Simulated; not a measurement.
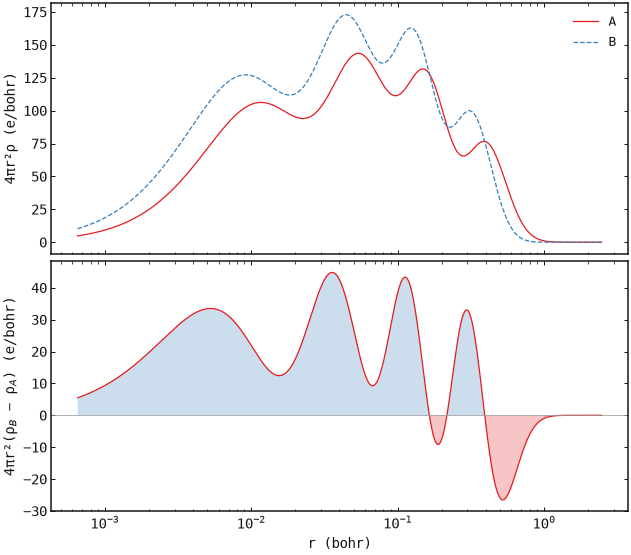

Two nuclei with the same 54 electrons, [Kr] 4d10 4f8 (high spin), were computed: Ac³⁵⁺; Ir²³⁺. The calculation used the in-house radial solver at this level: scalar-relativistic Kohn-Sham, SCAN, spin-polarised, spherical densities, finite nucleus.

The plot shows both radial densities and the radial density of run B less that of run A; on the logarithmic r axis, areas aren't charges.

Assign A and B and describe the change of the density.

Answer. A is Ir²³⁺; B is Ac³⁵⁺. B holds 7.9 electrons more than A where the difference is positive (most at r = 0.036 bohr) and 7.9 electrons fewer where it is negative (most at r = 0.53 bohr), with no net change. The larger nuclear charge draws every shell in.

Timing: of two timed runs behind this, the shorter needed 0.19 s of wall time and the longer 0.2 s, on one thread (processor not recorded).
